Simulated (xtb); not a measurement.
**AlN2H5 (SMILES [NH2][AlH][NH2]), step by step**

Wanted: an optimisation with harmonic vibrations (singlet AlN2H5, GFN2-xTB), then the energy (doublet [AlN2H5]+, GFN2-xTB), then an optimisation with harmonic vibrations (doublet [AlN2H5]+, GFN2-xTB), then a single-point energy (singlet AlN2H5, GFN2-xTB), then charged excitations (singlet AlN2H5, GFN2-xTB) of AlH5N2. 

The results are computed with xtb 6.7.1 later snapshot.

### 1 The structure to begin with

AlN2H5 has 8 atoms, charge 0, and is taken as a singlet. SMILES: `[NH2][AlH][NH2]`. Geometry: a GFN2-xTB relaxation, a rough one for these elements and not checked as a minimum. The run starts from this shape.

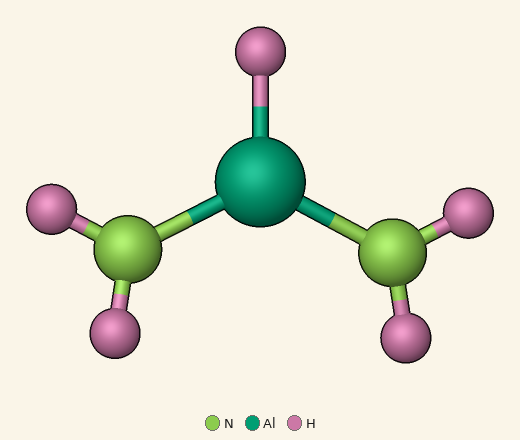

The structure, seen from a chosen angle (nitrogen green, aluminium teal, hydrogen pink).

### 2 An optimisation with harmonic vibrations at GFN2-xTB (ALPB benzene) (run 1)

File xcontrol:

```
$chrg 0
$spin 0
$end
```

File struc.tmol:

```
$coord
     -1.896359063323      1.339400082612     -1.944188031537  n
      0.368383210735      0.841324967945      0.488097360730  al
      1.550180134553     -2.145500555594      1.476310740341  n
     -2.868831024317      0.003911733078     -2.909271163384  h
     -2.474142825928      3.055422581862     -2.564396145640  h
      1.384016516415      3.175968211352      1.840442067296  h
      1.218363124330     -3.840131355113      0.649253204638  h
      2.718371030274     -2.430414563404      2.963751967557  h
$end
```

Launch:

```sh
$ xtb struc.tmol --input xcontrol --ohess tight --alpb benzene --parallel 1 | tee struc.out
```

Standard output:

```text
* xtb version 6.7.1
[...]
      * Solvation model:               ALPB
        Solvent                        benzene
[...]
        Solvent mass                       7.8110E+01 g/mol
[...]
          :  # basis functions                  23          :
[...]
          :  # electrons                        18          :
[...]
          :  Hamiltonian                  GFN2-xTB          :
[...]
          :  net charge                          0          :
          :  unpaired electrons                  0          :
[...]
   *** convergence criteria satisfied after 12 iterations ***
[...]
   *** GEOMETRY OPTIMIZATION CONVERGED AFTER 10 ITERATIONS ***
[...]
   *** convergence criteria satisfied after 3 iterations ***
[...]
         ::                     SUMMARY                     ::
         :::::::::::::::::::::::::::::::::::::::::::::::::::::
         :: total energy              -9.503414349832 Eh    ::
         :: w/o Gsasa/hb/shift        -9.498501166490 Eh    ::
         :: gradient norm              0.000076796658 Eh/a0 ::
         :: HOMO-LUMO gap              4.730726536397 eV    ::
         ::.................................................::
         :: SCC energy                -9.615540892156 Eh    ::
         :: -> isotropic ES            0.056642887189 Eh    ::
         :: -> anisotropic ES          0.006341323578 Eh    ::
         :: -> anisotropic XC          0.000441747824 Eh    ::
         :: -> dispersion             -0.002763716363 Eh    ::
         :: -> Gsolv                  -0.006522737522 Eh    ::
         ::    -> Gelec               -0.001609554180 Eh    ::
         ::    -> Gsasa               -0.009587631968 Eh    ::
         ::    -> Ghb                  0.000000000000 Eh    ::
         ::    -> Gshift               0.004674448626 Eh    ::
[...]
         9        2.0000           -0.3720731             -10.1246 (HOMO)
        10                         -0.1982220              -5.3939 (LUMO)
[...]
     #   Z          covCN         q      C6AA      α(0)
     1   7          2.504    -0.418    30.943     8.261
     2  13          2.455     0.293    98.813    20.541
     3   7          2.504    -0.418    30.942     8.261
     4   1          0.861     0.174     1.246     1.749
     5   1          0.861     0.173     1.256     1.755
     6   1          0.884    -0.151     7.778     4.365
     7   1          0.861     0.175     1.246     1.748
     8   1          0.861     0.173     1.256     1.755
[...]
molecular dipole:
                 x           y           z       tot (Debye)
 q only:       -0.199      -0.460      -0.268
   full:       -0.230      -0.530      -0.308       1.664
molecular quadrupole (traceless):
[...]
 projected vibrational frequencies (cm⁻¹)
eigval :       -0.00    -0.00    -0.00    -0.00     0.00     0.00
eigval :       61.84   142.13   165.26   341.37   371.32   405.07
eigval :      479.05   485.34   633.21   706.67   863.96  1467.61
eigval :     1472.33  1823.48  3392.33  3393.74  3410.81  3412.51
 reduced masses (amu)
    1:      2.40    2:      3.86    3:      5.30    4:      5.83    5:      6.22    6:      3.88
    7:      1.01    8:      2.21    9:      1.12   10:      1.10   11:      1.25   12:      1.24
   13:      1.32   14:      1.54   15:      1.13   16:      5.29   17:      6.98   18:      1.12
[...]
          | TOTAL ENERGY               -9.503414350322 Eh   |
          | TOTAL ENTHALPY             -9.443275481398 Eh   |
          | TOTAL FREE ENERGY          -9.478983031528 Eh   |
          | GRADIENT NORM               0.000076832320 Eh/α |
[...]
```

Standard error:

```text
normal termination of xtb
```

It also wrote vibspectrum:

```text
$vibrational spectrum
#  mode     symmetry     wave number   IR intensity    selection rules
#                         cm**(-1)      (km*mol⁻¹)        IR
     1                      -0.00         0.00000          -
     2                      -0.00         0.00000          -
     3                      -0.00         0.00000          -
     4                      -0.00         0.00000          -
     5                       0.00         0.00000          -
     6                       0.00         0.00000          -
     7        a             61.84         0.02256         YES
     8        a            142.13         1.21779         YES
     9        a            165.26         0.13053         YES
    10        a            341.37         0.06420         YES
    11        a            371.32         2.58647         YES
    12        a            405.07       393.90261         YES
    13        a            479.05        81.29382         YES
    14        a            485.34       161.65393         YES
    15        a            633.21       299.11837         YES
    16        a            706.67        85.81108         YES
    17        a            863.96       291.40926         YES
    18        a           1467.61        75.14439         YES
    19        a           1472.33         4.55819         YES
    20        a           1823.48       386.76127         YES
    21        a           3392.33         0.12738         YES
    22        a           3393.74         1.98967         YES
    23        a           3410.81         2.36186         YES
    24        a           3412.51         2.83360         YES
$end
```

Wall time 0.2 s (1 thread of Arm Neoverse N1, shared host).

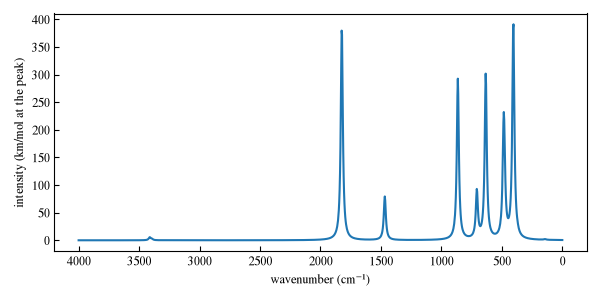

Harmonic infrared spectrum, unscaled, lines broadened by 10 cm⁻¹.

### 3 The doublet cation: a single-point energy at GFN2-xTB (ALPB benzene) (run 2)

File coord:

```
$coord
     -1.899609392258      1.352136836692     -1.951822525081  n
      0.355419689520      0.824241843778      0.483165175544  al
      1.557172121214     -2.151113042184      1.480694904951  n
     -2.842374858572      0.019275206471     -2.953301782088  h
     -2.491263744617      3.070294726463     -2.555590021899  h
      1.363966522232      3.163836169632      1.855692157121  h
      1.167302724443     -3.864300952247      0.718549461628  h
      2.789386938038     -2.414408583128      2.922631527085  h
$end
```

Launch:

```sh
$ xtb coord --alpb benzene --scc -c 1 --uhf 1 | tee out.txt
```

Standard output:

```text
* xtb version 6.7.1
[...]
      * Solvation model:               ALPB
        Solvent                        benzene
[...]
        Solvent mass                       7.8110E+01 g/mol
[...]
          :  # basis functions                  23          :
[...]
          :  # electrons                        17          :
[...]
          :  Hamiltonian                  GFN2-xTB          :
[...]
          :  net charge                          1          :
          :  unpaired electrons                  1          :
[...]
   *** convergence criteria satisfied after 24 iterations ***
[...]
         ::                     SUMMARY                     ::
         :::::::::::::::::::::::::::::::::::::::::::::::::::::
         :: total energy              -9.069410255326 Eh    ::
         :: w/o Gsasa/hb/shift        -9.064497071582 Eh    ::
         :: gradient norm              0.013713307238 Eh/a0 ::
         :: HOMO-LUMO gap              5.580151443551 eV    ::
         ::.................................................::
         :: SCC energy                -9.181537176046 Eh    ::
         :: -> isotropic ES            0.124514634635 Eh    ::
         :: -> anisotropic ES         -0.015285282621 Eh    ::
         :: -> anisotropic XC          0.000816171884 Eh    ::
         :: -> dispersion             -0.002040031589 Eh    ::
         :: -> Gsolv                  -0.073525790439 Eh    ::
         ::    -> Gelec               -0.068612606695 Eh    ::
         ::    -> Gsasa               -0.009587632370 Eh    ::
         ::    -> Ghb                  0.000000000000 Eh    ::
         ::    -> Gshift               0.004674448626 Eh    ::
[...]
         9        1.3323           -0.4889723             -13.3056 (HOMO)
        10                         -0.2839055              -7.7255 (LUMO)
[...]
     #   Z          covCN         q      C6AA      α(0)
     1   7          2.504    -0.265    26.925     7.706
     2  13          2.455     0.380    96.792    20.330
     3   7          2.504    -0.265    26.925     7.706
     4   1          0.861     0.268     0.816     1.415
     5   1          0.861     0.269     0.813     1.412
     6   1          0.884     0.076     2.030     2.230
     7   1          0.861     0.268     0.816     1.415
     8   1          0.861     0.269     0.813     1.412
[...]
     #   Z sym  total        # sym  WBO       # sym  WBO       # sym  WBO
 ---------------------------------------------------------------------------
     1   7      3.197 --     2      1.237     5      0.868     4      0.868
                             3      0.195
     2  13      3.395 --     3      1.237     1      1.237     6      0.713
     3   7      3.197 --     2      1.237     8      0.868     7      0.868
                             1      0.195
     4   1      0.926 --     1      0.868
     5   1      0.924 --     1      0.868
     6   1      0.769 --     2      0.713
     7   1      0.926 --     3      0.868
     8   1      0.924 --     3      0.868
 ---------------------------------------------------------------------------
[...]
molecular dipole:
                 x           y           z       tot (Debye)
 q only:       -0.040      -0.090      -0.051
   full:       -0.054      -0.122      -0.069       0.382
molecular quadrupole (traceless):
[...]
          | TOTAL ENERGY               -9.069410255326 Eh   |
          | GRADIENT NORM               0.013713307238 Eh/α |
          | HOMO-LUMO GAP               5.580151443551 eV   |
           -------------------------------------------------
[...]
```

Standard error:

```text
normal termination of xtb
```

Run time: 0.035 s. Hardware: 1 thread of Arm Neoverse N1, shared host.

### 4 The doublet cation: an optimisation with harmonic vibrations at GFN2-xTB (ALPB benzene) (run 3)

File .CHRG:

```
1
```

File .UHF:

```
1
```

coord is that of step 3.

Launch:

```sh
$ xtb coord --ohess tight --gfn2 --alpb benzene > out.txt 2> xtb.err
```

Standard output:

```text
* xtb version 6.7.1
[...]
      * Solvation model:               ALPB
        Solvent                        benzene
[...]
        Solvent mass                       7.8110E+01 g/mol
[...]
          :  # basis functions                  23          :
[...]
          :  # electrons                        17          :
[...]
          :  Hamiltonian                  GFN2-xTB          :
[...]
          :  net charge                          1          :
          :  unpaired electrons                  1          :
[...]
   *** convergence criteria satisfied after 24 iterations ***
[...]
   *** GEOMETRY OPTIMIZATION CONVERGED AFTER 21 ITERATIONS ***
[...]
   *** convergence criteria satisfied after 3 iterations ***
[...]
         ::                     SUMMARY                     ::
         :::::::::::::::::::::::::::::::::::::::::::::::::::::
         :: total energy              -9.073658555552 Eh    ::
         :: w/o Gsasa/hb/shift        -9.068624999845 Eh    ::
         :: gradient norm              0.000702799365 Eh/a0 ::
         :: HOMO-LUMO gap              4.920850620288 eV    ::
         ::.................................................::
         :: SCC energy                -9.175543429394 Eh    ::
         :: -> isotropic ES            0.123633062012 Eh    ::
         :: -> anisotropic ES         -0.017443208246 Eh    ::
         :: -> anisotropic XC         -0.001683225536 Eh    ::
         :: -> dispersion             -0.001970467332 Eh    ::
         :: -> Gsolv                  -0.073790924281 Eh    ::
         ::    -> Gelec               -0.068757368574 Eh    ::
         ::    -> Gsasa               -0.009708004333 Eh    ::
         ::    -> Ghb                  0.000000000000 Eh    ::
         ::    -> Gshift               0.004674448626 Eh    ::
[...]
         9        1.0005           -0.4743480             -12.9077 (HOMO)
        10                         -0.2935101              -7.9868 (LUMO)
[...]
     #   Z          covCN         q      C6AA      α(0)
     1   7          2.502    -0.257    26.722     7.677
     2  13          2.453     0.353    97.481    20.406
     3   7          2.502    -0.257    26.712     7.675
     4   1          0.860     0.262     0.839     1.435
     5   1          0.862     0.277     0.785     1.388
     6   1          0.881     0.082     1.962     2.193
     7   1          0.860     0.263     0.835     1.431
     8   1          0.862     0.277     0.786     1.389
[...]
molecular dipole:
                 x           y           z       tot (Debye)
 q only:       -0.143       0.007       0.160
   full:       -0.281      -0.046       0.242       0.949
molecular quadrupole (traceless):
[...]
 projected vibrational frequencies (cm⁻¹)
eigval :       -0.00    -0.00     0.00     0.00     0.00     0.00
eigval :      100.32   134.74   230.76   385.98   455.97   502.89
eigval :      510.58   552.87   593.76   636.88   834.82  1337.33
eigval :     1345.28  1672.03  3230.39  3234.56  3273.52  3282.73
 reduced masses (amu)
    1:      2.16    2:      6.39    3:      4.21    4:      3.07    5:      5.46    6:      3.91
    7:      1.10    8:      1.43    9:      1.86   10:      1.49   11:      1.07   12:      1.13
   13:      1.41   14:      1.24   15:      2.20   16:      1.82   17:      7.43   18:      1.11
[...]
          | TOTAL ENERGY               -9.073658557124 Eh   |
          | TOTAL ENTHALPY             -9.015522585546 Eh   |
          | TOTAL FREE ENERGY          -9.050792593244 Eh   |
          | GRADIENT NORM               0.000702749993 Eh/α |
[...]
```

Standard error:

```text
normal termination of xtb
```

It took 0.26 s on 1 thread of Arm Neoverse N1, shared host.

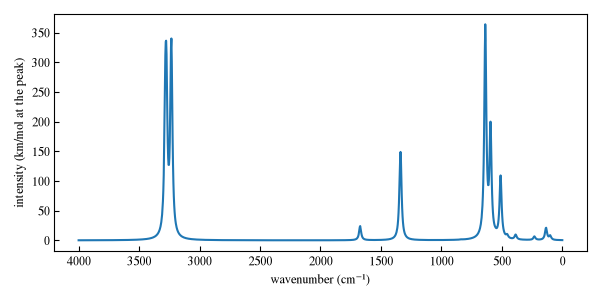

Harmonic infrared spectrum, unscaled, lines broadened by 10 cm⁻¹.

(Continued in part 2 of 2.)
